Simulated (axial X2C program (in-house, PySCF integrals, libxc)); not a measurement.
**Relativistic diatomic calculation, with input and output: HsLi⁺**

- system: HsLi⁺, single determinant with Ω = 3.
- method: PBE0, two-component X2C with atomic mean-field Coulomb and Gaunt terms, Hs dyall-cv3z, Li dyall-cv3z (cores contracted) (axial X2C program (in-house, PySCF integrals, libxc))

**The input**
```
{"zs": [108, 3], "q": 1, "bas": ["dyall-cv3z", "dyall-cv3z"], "levels": ["PBE0", "HF", "PW91"], "cc": true, "r0": 2.67, "thr": -2.0, "nmax": 90, "npts": 10, "nst": 2, "ntry": 6}
```

The line is the task of a batch: nuclear charges, charge, bases, the levels to run, a first guess of the distance and further settings. This report covers PBE0 with spin-orbit coupling. The log is that of the reference distance 2.719 Å.

The run was one of a batch that the task file lists, launched with:
```bash
python <driver script> task.json out
```

**The program's output**
```
two-component X2C + atomic mean field  PBE0
basis functions 262  fitting functions 1127  grid points 5085
iter        total energy     max residual
   1     -42782.589843355     1.87e+01
   2     -42783.576134324     2.54e+00
   3     -42783.668418750     1.67e+00
   4     -42783.686764356     3.59e-01
   5     -42783.687455414     1.49e-01
   6     -42783.688343792     8.13e-02
   7     -42783.688407437     9.45e-02
   8     -42783.688470400     1.57e-02
   9     -42783.688473662     1.78e-02
  10     -42783.688478465     2.12e-03
  11     -42783.688479468     1.35e-03
  12     -42783.688479909     9.04e-04
  13     -42783.688480002     2.99e-04
  14     -42783.688480031     1.96e-04
  15     -42783.688480036     1.30e-04
  16     -42783.688480037     4.32e-05
  17     -42783.688480037     3.91e-05
  18     -42783.688480037     1.34e-05
converged
one-electron -57677.22975096  Coulomb 15555.13759207  exact exchange -164.11246062  xc functional -505.96268597  nuclear repulsion 63.05752716  atomic mean-field constant -54.57870171
```

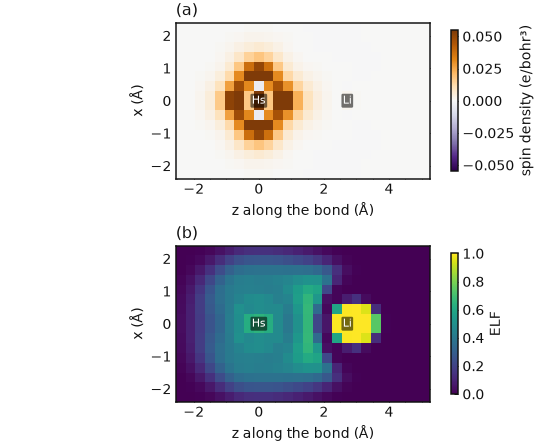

Figure 1. (a) spin density; (b) electron localisation function, in a plane that holds the axis, at 2.72 Å, on points 0.3 Å apart (one half computed, the other mirrored); the structure near the nuclei is finer than these points.

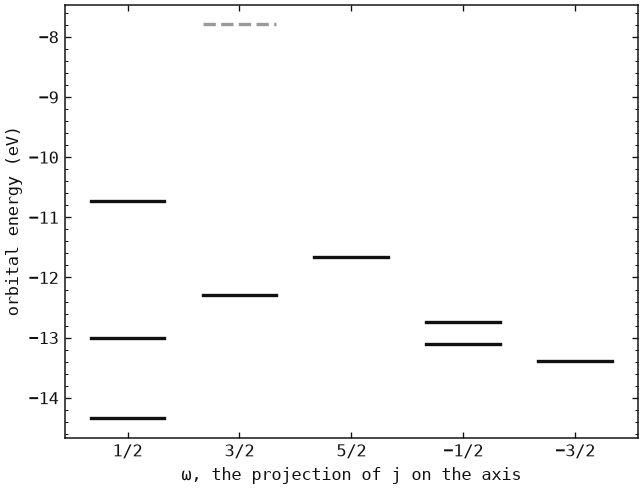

Figure 2. Orbital energies near the frontier at 2.72 Å, filled (solid) and empty (dashed). The highest filled spinor (1/2; 95 % Hs d, 3 % Li p) lies at −10.72 eV, the lowest empty one (3/2; 97 % Hs d) at −7.79 eV.

**Outcome**

- outcome: not converged in a step after the SCF shown
- hardware: 1 thread of Intel Xeon @ 2.80GHz (Skylake/Cascade Lake), 24 GiB of memory available, shared host
- wall time: 9.2 s
- peak memory: 0.57 GiB

**Diagnosis**

The SCF whose log is shown converged, but a later step did not. The run therefore gave no full result.
